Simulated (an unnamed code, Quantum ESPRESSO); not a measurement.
# Charging Ir(111), 4 layers, one monolayer of Na on fcc sites, part 2 of 6

How does the Fermi level of Ir(111), 4 layers, one monolayer of Na on fcc sites move as charge is added against a counter-electrode?

Quantum ESPRESSO 7.5; plane-wave DFT, PBE, GBRV ultrasoft pseudopotentials; geometry by the unnamed code with PAW datasets.

So far. Step 2 (Geometry from the unnamed code):  Held were the atoms numbered 1 and 2; the forces quoted are those on the free ones.

## (3) Ground state: charge -0.0192 e

ESM with bc3 puts vacuum below and a metal electrode at the cell's upper end, z = c/2, which holds the counter charge and sets the zero of potential. tot_charge counts missing electrons, so a negative value adds electrons. The energies and forces that the log prints for charged cells are not used here.

Level of this step: plane-wave DFT, PBE, GBRV ultrasoft pseudopotentials (Quantum ESPRESSO 7.5).

Input file q0.in:

```
&control
  prefix = 'q0'
  outdir = './out'
  pseudo_dir = './pseudo'
  calculation = 'scf'
  tprnfor = .true.
/
&system
  ibrav = 0
  nat = 5
  ntyp = 2
  ecutwfc = 40
  ecutrho = 200
  occupations = 'smearing'
  smearing = 'mv'
  degauss = 0.02
  assume_isolated = 'esm'
  esm_bc = 'bc3'
  tot_charge = -0.0192
/
&electrons
  conv_thr = 1e-08
  mixing_beta = 0.4
  electron_maxstep = 120
  mixing_mode = 'local-TF'
/
ATOMIC_SPECIES
  Ir  192.2170  ir_pbe_v1.2.uspp.F.UPF
  Na  22.9898  na_pbe_v1.5.uspp.F.UPF
CELL_PARAMETERS angstrom
  2.71529003979442 0.00000000000000 0.00000000000000
  1.35764501989721 2.35151015310483 0.00000000000000
  0.00000000000000 0.00000000000000 24.65107510110000
ATOMIC_POSITIONS crystal
  Ir  -0.000000000000 -0.000000000000 -0.119809814509
  Ir  0.333333333333 0.333333333333 -0.029873573409
  Ir  0.666666666667 0.666666666667 0.060423022487
  Ir  -0.000000000000 -0.000000000000 0.150755319044
  Na  0.333333333333 0.333333333333 0.256128412632
K_POINTS automatic
  12 12 1 0 0 0
```

On the command line:

```
OMP_NUM_THREADS=1 mpirun -n 4 pw.x -nk 4 -in q0.in > q0.out
```

Log:

```text
Program PWSCF v.7.5 starts
[citation notice left out]

     Parallel version (MPI & OpenMP), running on       4 processor cores
     Number of MPI processes:                 4
     Threads/MPI process:                     1

     MPI processes distributed on     1 nodes
[...]
Current dimensions of program PWSCF are:
     Max number of different atomic species (ntypx) = 10
     Max number of k-points (npk) =  40000
     Max angular momentum in pseudopotentials (lmaxx) =  4
     Message from routine setup:
     using ibrav=0 with symmetry is DISCOURAGED, use correct ibrav instead

     K-points division:     npool     =       4
     Subspace diagonalization in iterative solution of the eigenvalue problem:
     a serial algorithm will be used

     G-vector sticks info
     --------------------
     sticks:   dense  smooth     PW     G-vecs:    dense   smooth      PW
     Sum         367     295     91                50819    36361    6797

     Using Slab Decomposition

     bravais-lattice index     =            0
     lattice parameter (alat)  =       5.1312  a.u.
     unit-cell volume          =    1062.1737 (a.u.)^3
     number of atoms/cell      =            5
     number of atomic types    =            2
     number of electrons       =        69.02
     number of Kohn-Sham states=           41
     kinetic-energy cutoff     =      40.0000  Ry
     charge density cutoff     =     200.0000  Ry
     scf convergence threshold =      1.0E-08
     mixing beta               =       0.4000
     number of iterations used =            8  local-TF  mixing
     Exchange-correlation=  SLA  PW   PBX  PBC
                           (   1   4   3   4   0   0   0)

     Effective Screening Medium Method
     =================================
     Boundary Conditions: Vacuum-Slab-Metal
     total charge in unit cell        =  -0.0192
     grid points for fit at edges     =        4

     celldm(1)=   5.131155  celldm(2)=   0.000000  celldm(3)=   0.000000
     celldm(4)=   0.000000  celldm(5)=   0.000000  celldm(6)=   0.000000

     crystal axes: (cart. coord. in units of alat)
               a(1) = (   1.000000   0.000000   0.000000 )
               a(2) = (   0.500000   0.866025   0.000000 )
               a(3) = (   0.000000   0.000000   9.078616 )

     reciprocal axes: (cart. coord. in units 2 pi/alat)
               b(1) = (  1.000000 -0.577350  0.000000 )
               b(2) = (  0.000000  1.154701  0.000000 )
               b(3) = (  0.000000  0.000000  0.110149 )

     PseudoPot. # 1 for Ir read from file:
     ./pseudo/ir_pbe_v1.2.uspp.F.UPF
     Pseudo is Ultrasoft + core correction, Zval = 15.0
     Generated by new atomic code, or converted to UPF format
     Using radial grid of  983 points,  7 beta functions with:
                l(1) =   0
                l(2) =   0
                l(3) =   1
                l(4) =   1
                l(5) =   1
                l(6) =   2
                l(7) =   2
     Q(r) pseudized with  8 coefficients,  rinner =    1.400   1.400   1.400
                                                       1.400   1.400

     PseudoPot. # 2 for Na read from file:
     ./pseudo/na_pbe_v1.5.uspp.F.UPF
     Pseudo is Ultrasoft, Zval =  9.0
     Generated by new atomic code, or converted to UPF format
     Using radial grid of  819 points,  5 beta functions with:
                l(1) =   0
                l(2) =   0
                l(3) =   1
                l(4) =   1
                l(5) =   2
     Q(r) pseudized with  8 coefficients,  rinner =    1.250   1.250   1.250
                                                       1.250   1.250

     atomic species   valence    mass     pseudopotential
     Ir               15.00   192.21700     Ir( 1.00)
     Na                9.00    22.98980     Na( 1.00)

      6 Sym. Ops. (no inversion) found

   Cartesian axes

     site n.     atom                  positions (alat units)
         1        Ir     tau(   1) = (  -0.0000000  -0.0000000  -1.0877073  )
         2        Ir     tau(   2) = (   0.5000000   0.2886751  -0.2712107  )
         3        Ir     tau(   3) = (   1.0000000   0.5773503   0.5485574  )
         4        Ir     tau(   4) = (   0.0000000   0.0000000   1.3686496  )
         5        Na     tau(   5) = (   0.5000000   0.2886751   2.3252915  )

     number of k points=    19  Marzari-Vanderbilt smearing, width (Ry)=  0.0200
                       cart. coord. in units 2pi/alat
        k(    1) = (   0.0000000   0.0000000   0.0000000), wk =   0.0138889
        k(    2) = (   0.0000000   0.0962250   0.0000000), wk =   0.0833333
        k(    3) = (   0.0000000   0.1924501   0.0000000), wk =   0.0833333
        k(    4) = (   0.0000000   0.2886751   0.0000000), wk =   0.0833333
        k(    5) = (   0.0000000   0.3849002   0.0000000), wk =   0.0833333
        k(    6) = (   0.0000000   0.4811252   0.0000000), wk =   0.0833333
        k(    7) = (   0.0000000  -0.5773503   0.0000000), wk =   0.0416667
        k(    8) = (   0.0833333   0.1443376   0.0000000), wk =   0.0833333
        k(    9) = (   0.0833333   0.2405626   0.0000000), wk =   0.1666667
        k(   10) = (   0.0833333   0.3367877   0.0000000), wk =   0.1666667
[...]
k(   19) = (   0.3333333  -0.5773503   0.0000000), wk =   0.0277778

     Dense  grid:    50819 G-vectors     FFT dimensions: (  24,  24, 216)

     Smooth grid:    36361 G-vectors     FFT dimensions: (  24,  24, 192)

     Initial potential from superposition of free atoms

     starting charge      66.9936, renormalised to      69.0192

     negative rho (up, down):  1.507E+00 0.000E+00
     Starting wfcs are   53 randomized atomic wfcs

     Self-consistent Calculation

     iteration #  1     ecut=    40.00 Ry     beta= 0.40
     Davidson diagonalization with overlap
     c_bands:  4 eigenvalues not converged
     c_bands:  3 eigenvalues not converged
     c_bands:  3 eigenvalues not converged
     c_bands:  1 eigenvalues not converged
     ethr =  1.00E-02,  avg # of iterations = 20.2

     negative rho (up, down):  1.521E+00 0.000E+00

     total energy              =    -781.46452184 Ry
     estimated scf accuracy    <     702.94630886 Ry

     iteration #  2     ecut=    40.00 Ry     beta= 0.40
[...]
c_bands:  1 eigenvalues not converged
[...]
negative rho (up, down):  1.271E+00 0.000E+00

[...]
total energy              =    -822.38525805 Ry
     estimated scf accuracy    <       0.50667808 Ry

     iteration # 10     ecut=    40.00 Ry     beta= 0.40
[...]
c_bands:  4 eigenvalues not converged
[...]
negative rho (up, down):  1.257E+00 0.000E+00

[...]
total energy              =    -822.64076917 Ry
     estimated scf accuracy    <       1.34816572 Ry

     iteration # 11     ecut=    40.00 Ry     beta= 0.40
[...]
negative rho (up, down):  1.277E+00 0.000E+00

[...]
total energy              =    -822.53384157 Ry
     estimated scf accuracy    <       3.13388912 Ry

     iteration # 12     ecut=    40.00 Ry     beta= 0.40
[...]
negative rho (up, down):  1.277E+00 0.000E+00

[...]
total energy              =    -822.60715395 Ry
     estimated scf accuracy    <       0.78462881 Ry

     iteration # 13     ecut=    40.00 Ry     beta= 0.40
[...]
negative rho (up, down):  1.245E+00 0.000E+00

[...]
total energy              =    -822.49624579 Ry
     estimated scf accuracy    <       3.06891581 Ry

     iteration # 14     ecut=    40.00 Ry     beta= 0.40
[...]
negative rho (up, down):  1.321E+00 0.000E+00

[...]
total energy              =    -822.40355534 Ry
     estimated scf accuracy    <       1.62261835 Ry

[...]
iteration # 38     ecut=    40.00 Ry     beta= 0.40
[...]
negative rho (up, down):  1.276E+00 0.000E+00

[...]
total energy              =    -822.33059757 Ry
     estimated scf accuracy    <       0.00001970 Ry

     iteration # 39     ecut=    40.00 Ry     beta= 0.40
[...]
negative rho (up, down):  1.276E+00 0.000E+00

[...]
total energy              =    -822.33048878 Ry
     estimated scf accuracy    <       0.00000760 Ry

     iteration # 40     ecut=    40.00 Ry     beta= 0.40
[...]
negative rho (up, down):  1.276E+00 0.000E+00

[...]
total energy              =    -822.33033582 Ry
     estimated scf accuracy    <       0.00000128 Ry

     iteration # 41     ecut=    40.00 Ry     beta= 0.40
[...]
negative rho (up, down):  1.276E+00 0.000E+00

[...]
total energy              =    -822.33036198 Ry
     estimated scf accuracy    <       0.00000020 Ry

     iteration # 42     ecut=    40.00 Ry     beta= 0.40
[...]
negative rho (up, down):  1.276E+00 0.000E+00

[...]
total energy              =    -822.33026204 Ry
     estimated scf accuracy    <       0.00000002 Ry

     iteration # 43     ecut=    40.00 Ry     beta= 0.40
[...]
negative rho (up, down):  1.276E+00 0.000E+00

[...]
total energy              =    -822.33025025 Ry
     estimated scf accuracy    <       0.00000005 Ry

     iteration # 44     ecut=    40.00 Ry     beta= 0.40
[...]
negative rho (up, down):  1.276E+00 0.000E+00

[...]
total energy              =    -822.33025327 Ry
     estimated scf accuracy    <       0.00000001 Ry

     iteration # 45     ecut=    40.00 Ry     beta= 0.40
[...]
negative rho (up, down):  1.276E+00 0.000E+00

[...]
End of self-consistent calculation

          k = 0.0000 0.0000 0.0000 (  4485 PWs)   bands (ev):

   -55.0577 -51.7868 -51.4311 -51.2146 -51.2146 -51.1511 -51.1511 -50.8689
   -50.7569 -50.7294 -50.7294 -50.6945 -50.6945 -26.9058 -26.7850 -26.7850
   -12.1825 -10.7965  -9.6453  -9.5439  -6.0140  -5.8008  -5.5390  -5.5390
    -5.4716  -5.3891  -5.3891  -4.8733  -4.8733  -4.7405  -4.7405  -4.3297
    -2.9586  -2.9586  -2.6601  -2.6223  -2.6223  -1.8516  -1.7344  -1.7344
    -1.0758

          k = 0.0000 0.0962 0.0000 (  4501 PWs)   bands (ev):

   -55.0529 -51.7752 -51.4348 -51.2504 -51.2259 -51.1943 -51.1600 -50.8647
   -50.7695 -50.7539 -50.7391 -50.7337 -50.7042 -26.8996 -26.8195 -26.7921
   -11.9135 -10.5328  -9.3754  -9.2780  -6.1286  -5.9641  -5.7399  -5.5690
    -5.3239  -5.2647  -5.2216  -5.0535  -4.8308  -4.6825  -4.5352  -4.5220
    -3.2019  -3.1376  -3.0018  -2.6793  -2.5786  -2.3005  -1.7344  -1.1223
    -1.0577

          k = 0.0000 0.1925 0.0000 (  4491 PWs)   bands (ev):

   -55.0398 -51.7439 -51.4640 -51.3356 -51.3011 -51.2565 -51.1842 -50.8801
   -50.8531 -50.8425 -50.7653 -50.7434 -50.7306 -26.9128 -26.8826 -26.8114
   -11.1712  -9.8402  -8.7099  -8.5713  -6.6564  -6.3414  -6.2021  -5.5029
    -5.3966  -5.2962  -4.9796  -4.8591  -4.7206  -4.7055  -4.1918  -3.9585
    -3.8613  -3.3240  -3.2638  -2.7006  -2.5779  -1.8141  -1.7418  -1.0166
    -0.2010

          k = 0.0000 0.2887 0.0000 (  4539 PWs)   bands (ev):

   -55.0218 -51.7070 -51.5676 -51.4565 -51.3699 -51.2976 -51.2176 -51.0196
   -50.9865 -50.8445 -50.8010 -50.7666 -50.7323 -27.0379 -26.8594 -26.8378
   -10.1943  -9.1163  -8.2828  -7.8623  -7.3656  -6.6078  -6.4084  -5.7340
    -5.4038  -5.2130  -5.0418  -4.7637  -4.6002  -3.9505  -3.8947  -3.6255
    -3.1921  -3.0924  -2.6924  -2.3712  -2.1497  -1.7520  -1.1635  -0.9732
     0.7346

          k = 0.0000 0.3849 0.0000 (  4541 PWs)   bands (ev):

   -55.0037 -51.7179 -51.6952 -51.5484 -51.4017 -51.3382 -51.2512 -51.1530
   -51.1192 -50.8366 -50.8364 -50.8023 -50.7217 -27.1606 -26.8640 -26.8363
    -9.4778  -8.9334  -8.3392  -8.1039  -7.7855  -6.9941  -6.0341  -5.7048
    -5.3925  -4.9711  -4.8571  -4.1993  -3.8335  -3.8232  -2.8292  -2.7419
    -2.4331  -2.0597  -1.8392  -1.6356  -1.4674  -1.3069  -0.9046  -0.3363
     1.6429

          k = 0.0000 0.4811 0.0000 (  4565 PWs)   bands (ev):

   -54.9905 -51.8122 -51.7693 -51.5510 -51.4371 -51.3675 -51.2759 -51.2399
   -51.2062 -50.8623 -50.8311 -50.8283 -50.7142 -27.2490 -26.8831 -26.8193
    -9.3028  -9.1278  -8.5449  -8.3327  -8.0712  -7.2864  -6.1561  -5.7414
    -5.1653  -5.0036  -4.2653  -3.8982  -2.9405  -2.5543  -2.3749  -1.6437
    -1.3387  -1.1893  -0.8816  -0.6872  -0.6357  -0.5333  -0.2723   0.8237
     2.4729

[...]
the Fermi energy is    -1.8175 ev

!    total energy              =    -822.33025502 Ry
     estimated scf accuracy    <          9.7E-09 Ry
     smearing contrib. (-TS)   =      -0.00039317 Ry
     internal energy E=F+TS    =    -822.32986185 Ry

     The total energy is F=E-TS. E is the sum of the following terms:
     one-electron contribution =  -93292.79537126 Ry
     hartree contribution      =   46644.19905111 Ry
     xc contribution           =    -215.90745497 Ry
     ewald contribution        =   46042.17391326 Ry

     convergence has been achieved in  45 iterations

     negative rho (up, down):  1.276E+00 0.000E+00

     Forces acting on atoms (cartesian axes, Ry/au):

     atom    1 type  1   force =     0.00000000    0.00000000    0.00878068
     atom    2 type  1   force =     0.00000000    0.00000000   -0.00863503
     atom    3 type  1   force =     0.00000000    0.00000000    0.00046854
     atom    4 type  1   force =     0.00000000    0.00000000   -0.00122326
     atom    5 type  2   force =     0.00000000    0.00000000    0.00060494

     Total force =     0.012399     Total SCF correction =     0.001130

[...]
=------------------------------------------------------------------------------=
   JOB DONE.
=------------------------------------------------------------------------------=
[...]
```

Hardware: 4 MPI ranks of Arm Neoverse V2, shared host.

Read from the output:

| Quantity | Value |
| --- | --- |
| Fermi energy | -1.817 eV |
| vacuum line at the lower end of the cell, over the Fermi level | 5.505 eV |
| slope of the potential above | -0.5403 eV/Å |
| vacuum line at the upper end of the cell, over the Fermi level | 1.818 eV |

The potential energy, planar mean oscillates, so the rows of the table below give means over windows of 2.28 Å about each position, cut where the curve ends. Its maxima inside the range that stand out by 2 % of the span (Å: eV): -1.8: -1.66, 0.3: -1.83, 2.6: -1.60, 5.0: 1.51, 6.3: 44.0, 9.0: 3.31. Its minima: -3.0: -26.8, -0.7: -27.1, 1.5: -27.2, 3.8: -26.7, 5.5: -0.413, 7.1: -1.91.

Electrostatic potential energy of an electron; zero at the Fermi level. Table of potential energy, planar mean by z; means over each step:

| z (Å) | potential energy, planar mean (eV) |
| --- | --- |
| -11.19 | 5.50 |
| -8.91 | 5.50 |
| -6.63 | 5.49 |
| -4.35 | -0.632 |
| -2.07 | -14.2 |
| 0.21 | -14.4 |
| 2.49 | -14.2 |
| 4.77 | -5.85 |
| 7.05 | 14.4 |
| 9.33 | 3.12 |
| 11.61 | 2.35 |

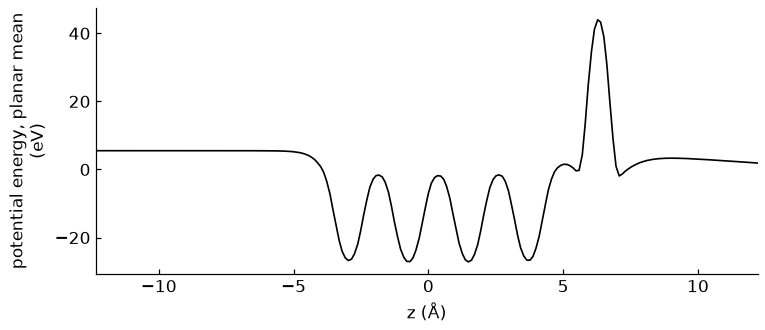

Potential energy, planar mean against z.

The run needed 45 iterations to bring the estimated error under 1e-08 Ry.

Inside the slab this potential holds the local part of the pseudopotentials, which can be repulsive at the nuclei; only its value in the vacuum has a meaning of its own.

Gauss's law asks for a slope of 180.95 q/A = -0.544 eV/Å in the gap; the run gives -0.540.

[end of part 2 of 6]

[Logs are printed without paths, hosts, clocks, repeated set-up lines and the standing remarks that a program may print on its own settings, such as how far it seeks lower states.]

[Hosts, paths, dates, database ids (printed as entryN), source tags and the programs' standing remarks are cut or masked in the printed files.]

[Maps of the electrostatic potential energy from the unnamed code leave out the sawtooth potential of an applied field or a dipole correction, so their vacuum need not be flat; planar profiles and work functions include it.]
